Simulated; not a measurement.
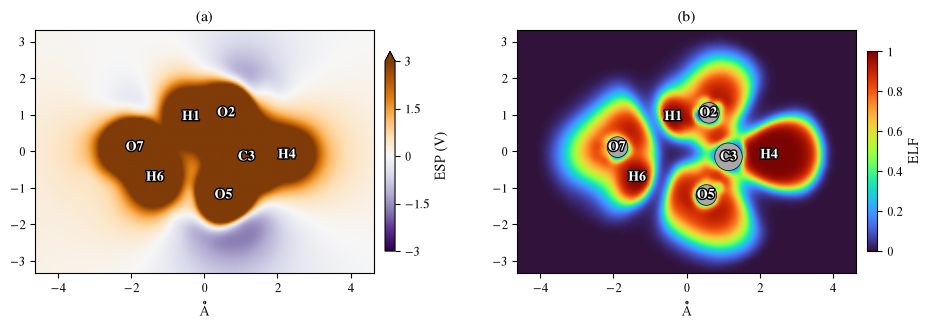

*CH2O2···H2O. (a) molecular electrostatic potential; (b) electron localisation function on the plane of atoms O2, C3 and O5. Grey discs cover the atomic cores in the ELF map.*

The reactant side of a reaction path; geometry: PBE0-D4/def2-TZVP.

All numbers below come from RKS PBE0-D4/def2-TZVPP.

| atom | x (Å) | y (Å) | z (Å) |
| --- | --- | --- | --- |
| H | -0.8430 | -0.2430 | 0.3964 |
| O | -0.6440 | -1.1560 | 0.0582 |
| C | 0.4687 | -1.0994 | -0.6411 |
| H | 0.7371 | -2.0874 | -1.0403 |
| O | 1.1322 | -0.1096 | -0.8372 |
| H | 0.1819 | 1.3537 | 0.0702 |
| O | -0.6383 | 1.4619 | 0.5825 |
| H | -0.3946 | 1.8799 | 1.4114 |

> Interpret the plot.

The plane passes through H, O and C nuclei.
O7···H1 (1.73 Å): the ELF dips to about 0.20 between them; by its geometry a hydrogen bond between the two molecules, with no shared pair.
C–O (1.21 Å): the ELF peaks at about 0.85 between the atoms; a multiple bond.
O–H (0.97 Å): the ELF climbs to about 1 towards the hydrogen, as it does in any bond to H; an ordinary covalent bond to hydrogen.
C–O (1.32 Å): the ELF peaks at about 0.90 between the atoms: a shared but strongly polarised pair.
C–H (1.10 Å): the ELF climbs to about 1 towards the hydrogen (an ordinary covalent bond to hydrogen).
The ELF also peaks beside O5, O7 and O2, away from the bonds: lone-pair regions.
Outside the dense part of the complex the potential is most negative (−1.7 V) near O5.

Cost: the PBE0-D4/def2-TZVPP run behind this (8 atoms in its input) needed 1.2 s of wall time on 2 threads (processor not recorded). Command: `dft run in.yaml --threads 2 --pin off --events-out ev --progress --plain --max-ram 4352MiB`. The program was a development build.
